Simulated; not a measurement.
# CH6Ge···H2O: what the fields show

```tsv
atom	x (Å)	y (Å)	z (Å)
Ge	0.2407	0.1021	-0.0778
H	0.2273	-0.1604	1.4470
C	2.0713	0.0007	-0.7252
H	2.5059	-0.9885	-0.5184
H	2.1090	0.1726	-1.8113
H	2.6987	0.7610	-0.2363
H	-0.3675	1.4839	-0.3671
H	-0.6063	-0.9941	-0.7635
O	-2.6113	0.0223	1.0658
H	-2.6607	-0.8069	0.5507
H	-2.0936	-0.2224	1.8580
```

Method: RKS LDA/def2-mTZVP.

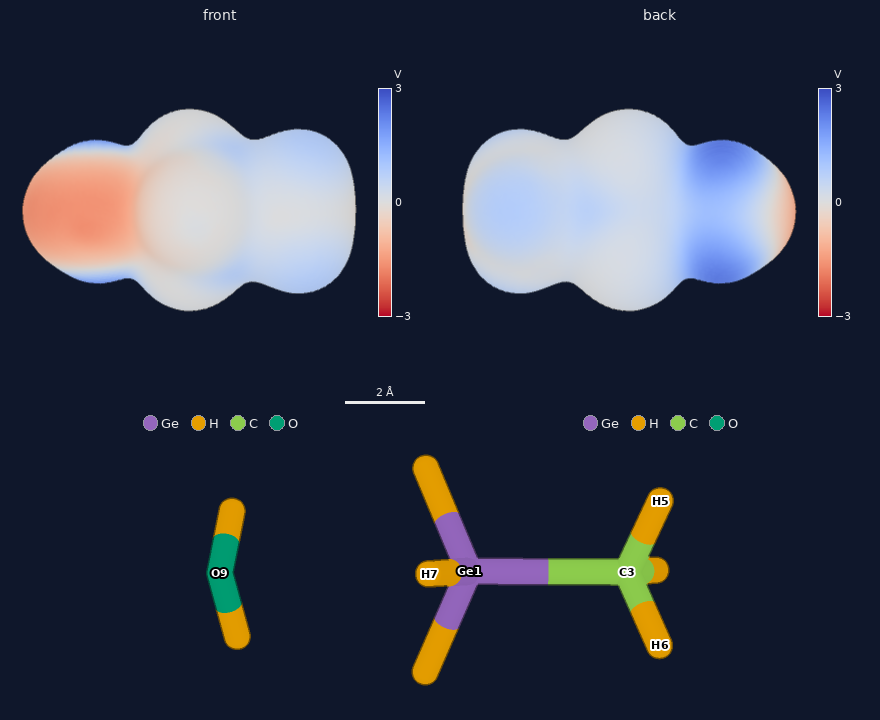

Figure 1. The molecular electrostatic potential painted on the density surface at 0.002 e/bohr³, seen from the front and from behind; red is negative and blue positive. The bare structure is drawn below in the same view.

Describe the electrostatic potential map.

The most negative region (about −1.6 V) lies over O9, the most positive (about +2.3 V) over H10 and H11. O9 is a likely acceptor of a hydrogen bond.

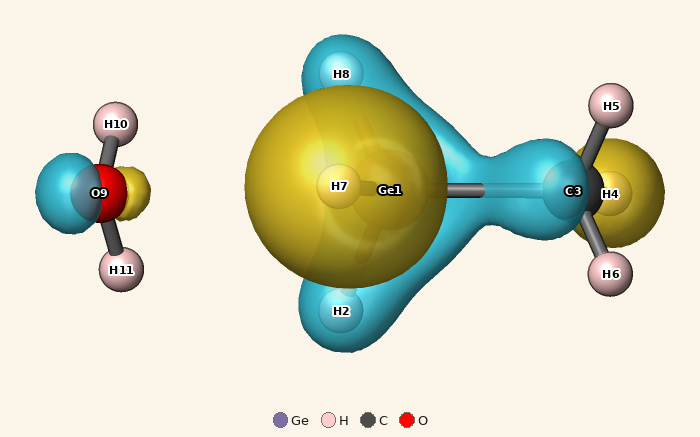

Figure 2. The HOMO−1 at ±0.15 Å⁻³ᐟ² (yellow and cyan are the two phases), seen across its widest extent.

Describe this orbital and give its energy.

By Hirshfeld shares it lies mainly on Ge1 (about 35 %), H7 (about 35 %) and C3 (about 10 %). Its energy is −7.87 eV.

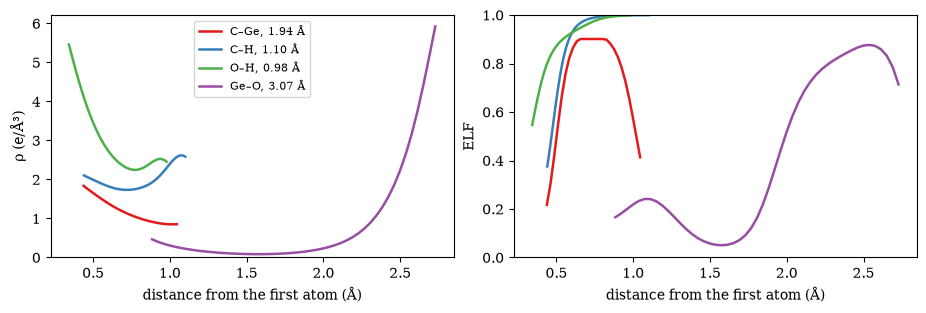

Figure 3. Electron density and electron localisation function along straight lines between neighbouring atoms. The curves leave out the atomic cores.

What can be read from the curves?

C–Ge (1.94 Å): the density is about 0.86 e/Å³ at the midpoint; the ELF peaks at about 0.90 in the valence shell of C, 0.7 Å from its nucleus, and is about 0.65 at the midpoint.
C–H (1.10 Å): ρ is about 1.9 e/Å³ halfway; the ELF climbs to about 1 towards the hydrogen, as it does in any bond to H (a covalent bond by its length).
O–H (0.98 Å): ρ at the midpoint is about 3.6 e/Å³; the ELF climbs to about 1 towards the hydrogen; a covalent bond by its length.
Ge1···O9 (3.07 Å): the density falls to about 0.09 e/Å³ on the way; the ELF dips to about 0.05 between them.

A run of the LDA/def2-mTZVP relaxation behind this (11 atoms in its input) needed 18 s of wall time on 2 threads of Arm Neoverse V1, with a peak memory of 0.13 GiB. Command: `dft run input.yaml --threads 2 --pin off --max-ram 3072MiB --backend cpu --events-out ev --progress --plain --runs-dir out`. The host was shared, and the program was a development build.
